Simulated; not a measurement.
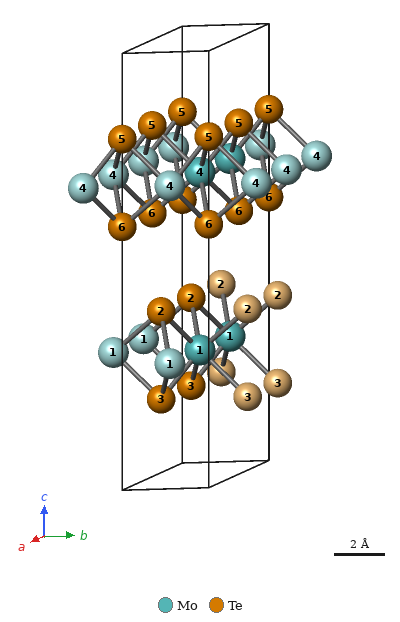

The structure (ball-and-stick view of the 2 × 1 repeat of the cell, with the vacuum cut short, seen slightly off an axis; neighbours outside the cell are drawn fainter; atoms are numbered from 1 in the order of the input). Near neighbours in the crystal (not all of them lie inside the picture): Mo has 6 Te at 2.72 Å; Te has 3 Mo at 2.72 Å.

Wannier-function calculation of MoTe₂ (part 1 of 2)

- system: MoTe₂ (slab, 6 atoms in the cell)
- method: DFT, PBE, plane waves, PAW, no spin polarisation

The geometry comes from this level: r2scan-rvv10. It belongs to a series of runs on one base structure; here: one more shell. Figures and captions count atoms from 1; the log counts them from 0 in places.

**Log**
```
Mo: the file doesn't list 5p, so it is added from the neutral free atom; the dataset's partial waves leave at most 1.8e-3 of an orbital's norm unspanned inside its sphere
scf.n_extra_bands = 24 over 46 filled bands (N_el = 92.0): the run solves 70 bands
Engine: dft, x86_64-unknown-linux-gnu
Pseudopotentials: kind: paw
Pseudopotential: Mo, paw, valence charge 14, recommended cutoff 420 eV (normal), Mo.paw
Pseudopotential: Te, paw, valence charge 16, recommended cutoff 420 eV (normal), Te.paw
Functional definition: PBE
  parameter kappa = 0.804
  parameter beta = 0.06672455060314922
  exchange = pbe_x(kappa = kappa, mu = beta*pi^2/3)
  correlation = pbe_c(beta = beta)
Crystal: 6 atoms, lattice volume = 494.927 Å³
Basis set: ecut = 420 eV, 9615 PW (Γ)
Bands: 70, of which v1, the nominal top of the filled ones, is band 46 counted from 1 (45 counted from 0)
Symmetry: 12 space group operations
Space group: P-3m1 (ITA 164), of the structure as read, at distance tolerance 7.9e-5 Å
k-points: 7 of 36
Non-local potential: Mo, projectors of the file, l = 0: 3, l = 1: 2, l = 2: 2, l = 3: 1
Non-local potential: Te, projectors of the file, l = 0: 2, l = 1: 2, l = 2: 2, l = 3: 2
PAW form: soft (Blöchl's): semilocal exchange-correlation on the pseudo side does not see the compensation charge
PAW one-centre angular grid: Mo, 590 points (default); XC on 64 Gauss nodes
PAW one-centre angular grid: Te, 590 points (default); XC on 64 Gauss nodes
Initial density: superposition of atomic densities (neutral atoms: chi_scale 0, normalization atom), corrected by the library's trained network
Initial wavefunctions: pseudopotential atomic-orbital guess
Functional: x = pbe(κ = 0.804, μ = 0.2195149727645171), c = pbe(β = 0.06672455060314922)
SCF iter   1: F=—  HF=-37833.407691 eV  |F-HF|=—  |Δ(HF+E_count)|=         —  Δρ=2.63e-3  dr2=7.21e-2  ethr=1.77e-3  ⟨swp⟩=7.3  Hψ=1965  notcnv=0  defer=150
preconditioner: auto → Resta (q_TF=auto, 2.061 Å⁻¹)  ε∞=1.9  [insulator: Δε(μ)=1.073 eV  Ē_g=10.502 eV  n_scr=46 (ndim 8)  ℏωp=10.0 eV  f_vac=0.676  ε∞_Penn≈1.9  vacuum switching on, ρ_ref=8.0e-3 e/Å³]
SCF iter   2: F=—  HF=-37833.445764 eV  |F-HF|=—  |Δ(HF+E_count)|=   3.81e-2  Δρ=2.36e-3  dr2=3.48e-1  ethr=7.83e-5  ⟨swp⟩=4.3  Hψ=1037  notcnv=0  defer=154
SCF iter   3: F=—  HF=-37833.420058 eV  |F-HF|=—  |Δ(HF+E_count)|=   2.57e-2  Δρ=1.17e-3  dr2=9.30e-3  ethr=7.83e-5  ⟨swp⟩=4.1  Hψ=590  notcnv=0  defer=154
SCF iter   4: F=—  HF=-37833.423257 eV  |F-HF|=—  |Δ(HF+E_count)|=   3.20e-3  Δρ=7.44e-4  dr2=8.00e-3  ethr=1.01e-5  ⟨swp⟩=3.6  Hψ=625  notcnv=0  defer=154
SCF iter   5: F=—  HF=-37833.422553 eV  |F-HF|=—  |Δ(HF+E_count)|=   7.04e-4  Δρ=1.58e-4  dr2=3.78e-4  ethr=8.69e-6  ⟨swp⟩=3.0  Hψ=525  notcnv=0  defer=154
SCF iter   6: F=—  HF=-37833.422508 eV  |F-HF|=—  |Δ(HF+E_count)|=   4.56e-5  Δρ=6.15e-5  dr2=1.18e-5  ethr=4.11e-7  ⟨swp⟩=3.6  Hψ=593  notcnv=0  defer=154
SCF iter   7: F=—  HF=-37833.422630 eV  |F-HF|=—  |Δ(HF+E_count)|=   1.22e-4  Δρ=2.26e-5  dr2=6.51e-6  ethr=1.28e-8  ⟨swp⟩=3.6  Hψ=969  notcnv=0  defer=154
SCF iter   8: F=—  HF=-37833.422631 eV  |F-HF|=—  |Δ(HF+E_count)|=   8.15e-7  Δρ=5.72e-6  dr2=2.17e-7  ethr=7.08e-9  ⟨swp⟩=2.4  Hψ=533  notcnv=0  defer=153
SCF iter   9: F=-37833.422631 eV  HF=-37833.422631 eV  |F-HF|=4.74e-8  |Δ(HF+E_count)|=   1.89e-7  Δρ=1.91e-6  dr2=5.83e-8  ethr=1.09e-10  ⟨swp⟩=29.3  Hψ=4921  notcnv=0
SCF 1 converged in 9 iterations: F = -37833.422631 eV  dr2 = 5.83e-8
  greatest PAW one-centre occupation: 0.998 electrons in one spin orbital (limit 2), on the Mo atom at site 3 (counted from 0), in its partial waves of l = 0
```

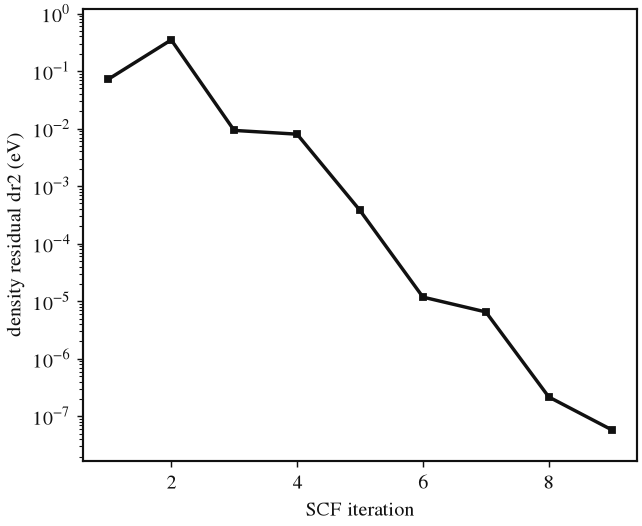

Convergence of the self-consistent field: density residual dr2 against the SCF iteration. The residual comes down, with one marked jump up, by a factor of about 5, at step 2.

```
NSCF: frozen V_eff on 31 k-points
NSCF: frozen V_eff on 10 k-points
the Wannier pass solved 10 of the 36 points of its mesh, and has the states at the others by symmetry: states obtained by the crystal's operations at points that were solved too leave a residual of 1.84e-12 eV (read by the count's bands and the next), within 6.67e-6 eV
NSCF: frozen V_eff on 10 k-points
the Wannier pass solved 10 of the 36 points of its mesh, and has the states at the others by symmetry: states obtained by the crystal's operations at points that were solved too leave a residual of 1.84e-12 eV (read by the count's bands and the next), within 6.67e-6 eV
NSCF: frozen V_eff on 10 k-points
the Wannier pass solved 10 of the 36 points of its mesh, and has the states at the others by symmetry: states obtained by the crystal's operations at points that were solved too leave a residual of 1.85e-12 eV (read by the count's bands and the next), within 6.67e-6 eV
WARN: The output density's exchange-correlation potential varies sharply where the density is thin. Do not read a vacuum level from v_tot or v_xc, or from such a field of the output density. On a cell that repeats whose density bears no net charge and no dipole along the vacuum's axis use v_es (v_loc + v_h of the components); under efield.dipole_correction with no amplitude use v_es + v_field, which holds any external_charges[].barrier, or the levels of the report's work_function block, which leave it out; under a non-zero efield.amplitude the vacuum is tilted and has no level; on a cell that repeats and bears such a dipole with no correction it is tilted too, and efield.dipole_correction with no amplitude gives each side of its ramp a level where efield: is served; in a cell that repeats whose density bears a net charge (total_charge, or a fill off its count) it is curved and has none; of a slab under crystal.periodic whose density bears no net charge use v_es, which has a level on each side, short of where the two are joined; of another it falls or rises all the way out and has none; of a slab beside external_charges read slab_vacuum_level instead, which it has where they leave it neutral. The grid or the basis barely resolves most such structure, and the values can differ between equally converged runs; as a rule a tighter scf.convergence.dr2_threshold does not remove it. Where the density itself ripples (under the LDA too) a higher basis.ecutwfc lessens it. The files hold the spikes' plane waves up to the density's cutoff. Files: v_tot_of_output_density and the like, and their columns of v_z.tsv (output.write_potential); v_xc_of_output_density and the like, and their columns of v_comp_z.tsv (output.write_potential_components). Measured: with its Gaussian average of σ = 0.25 Å subtracted twice, the exchange-correlation potential is over 0.1 eV at 1345 of the grid points where the equally averaged density (valence and model cores) is under 1e-3 e/Å³, and 0.758 eV at the most among them, at an averaged density of 3.9e-4 e/Å³. The input density's (outcome.potential() and, of a run that writes arrays, v_tot and v_xc) is over 0.1 eV, so measured, at 1352 points of its own thin density, 0.758 eV at the most. See output.write_potential in the manual, Limitations
SCF converged after 9 iterations
Free energy (F): -37833.422631 eV
Harris-Foulkes:  -37833.422631 eV  (|F-HF|=4.74e-8)
Internal energy: -37833.422631 eV  (E = F + TS)
E sigma→0 (E₀):  -37833.422631 eV
Fermi energy:    -4.894547 eV
--- Per-component energies (eV) ---
  E_band       = -2723.896279
  E_kinetic    = 1608.006276
  E_local      = -488405.535854  (includes V_loc(G=0)·N_el)
  E_nonlocal   = -952.617196
  E_hartree    = 243856.352714
  E_xc         = -865.065167
  E_vxc        = -875.907986  (∫ρ·V_xc dr)
  E_paw        = -25053.960582  (= ΣΔE_a)
  E_vpaw       = -1810.469962  (= ΣTr[D̂ρ^β])
  E_aug_tail   = -0.000606  (compensation charges beyond the density's cutoff)
  E_ewald      = 231979.397783
  E_smearing   = -0.000000  (= −TS)
  E_closure    = 0.000000  (closes the sum)
  Σ components = -37833.422631   (vs F -37833.422631, Δ=0.00e0)
--- Band table (eV; the first three rows and the last of 7) ---
  k-point 0: bands = ["-65.5552", "-65.5552", "-41.4070", "-41.4070", "-41.4069", "-41.4069", "-41.3934", "-41.3934", "-41.3934", "-41.3934", "-41.3390", "-41.3390", "-41.3388", "-41.3388", "-41.3233", "-41.3233", "-41.3232", "-41.3232", "-41.3159", "-41.3152", "-41.3000", "-41.2999", "-39.7100", "-39.7100", "-39.5746", "-39.5746", "-39.5746", "-39.5746", "-17.5561", "-17.4610", "-16.6067", "-16.4604", "-10.1328", "-9.6675", "-7.0789", "-6.5821", "-6.5821", "-6.5763", "-6.5763", "-6.1226", "-5.7917", "-5.7917", "-5.7884", "-5.7884", "-5.4633", "-4.9269", "-1.8453 (-1.8453°)", "-1.8453 (-1.8453°)", "-1.7689 (-1.7689°)", "-1.7689 (-1.7689°)", "-1.5319 (-1.5319°)", "-1.5319 (-1.5319°)", "-1.4835 (-1.4835°)", "-1.4835 (-1.4835°)", "-0.5710 (-0.5742°)", "-0.5253 (-0.5294°)", "0.5627", "0.6332", "1.1380", "1.3074", "2.1005", "2.1769", "2.7042", "3.1438", "3.3231", "4.0153", "4.3395", "4.3395", "4.3452", "4.3779"]
  k-point 1: bands = ["-65.5531", "-65.5531", "-41.4051", "-41.4051", "-41.4014", "-41.4013", "-41.3967", "-41.3967", "-41.3885", "-41.3885", "-41.3411", "-41.3410", "-41.3408", "-41.3406", "-41.3288", "-41.3288", "-41.3240", "-41.3239", "-41.3136", "-41.3131", "-41.2974", "-41.2973", "-39.6932", "-39.6932", "-39.6079", "-39.6079", "-39.5806", "-39.5806", "-17.1844", "-17.0914", "-16.3453", "-16.2108", "-9.7391", "-9.2856", "-7.4715", "-7.3699", "-7.3446", "-7.0065", "-6.2860", "-6.2720", "-6.2357", "-6.2222", "-5.9334", "-5.5666", "-5.4885", "-5.1236", "-2.9796", "-2.8050", "-2.7292", "-2.4895", "-2.2504", "-2.1533", "-1.5832", "-1.4750 (-1.4750°)", "-0.0932 (-0.0969°)", "-0.0608 (-0.0653°)", "1.0396", "1.0857", "1.8626", "2.2417", "2.6408", "2.6913", "2.9848", "3.0624", "3.1362", "3.4382", "3.7216", "4.5629", "4.7017", "5.1452"]
  k-point 2: bands = ["-65.5489", "-65.5489", "-41.4101", "-41.4101", "-41.3965", "-41.3965", "-41.3904", "-41.3902", "-41.3787", "-41.3787", "-41.3469", "-41.3465", "-41.3448", "-41.3445", "-41.3355", "-41.3355", "-41.3253", "-41.3252", "-41.3096", "-41.3092", "-41.2922", "-41.2922", "-39.6741", "-39.6741", "-39.6600", "-39.6599", "-39.5926", "-39.5926", "-16.2420", "-16.1641", "-15.6939", "-15.5983", "-9.4074", "-9.3059", "-8.6988", "-8.5363", "-8.4286", "-8.2795", "-6.9310", "-6.9056", "-6.5983", "-6.1037", "-5.8909", "-5.7345", "-5.6205", "-5.5794", "-3.5401", "-3.2464", "-3.1774", "-3.1073", "-2.3922", "-1.8827", "-1.3356", "-1.1616", "0.5211 (0.5211°)", "0.7427 (0.7425°)", "0.9337 (0.9330°)", "1.2222 (1.2210°)", "1.5181 (1.5167°)", "1.6553 (1.6496°)", "1.9925", "2.2294", "2.5286", "2.7270", "3.4382", "3.5462", "3.7124", "4.0442", "4.8296", "5.0171"]
```

The run behind this (6 atoms in its input) needed 86 s on 4 threads of Intel Xeon Platinum 8259CL (Skylake/Cascade Lake), with a peak memory of 1.7 GiB. The command was `dft run input.yaml --threads 4 --pin off --max-ram 5529MiB --backend cpu --events-out ev --progress --plain --runs-dir out`. The host was shared, and the program was a development build.
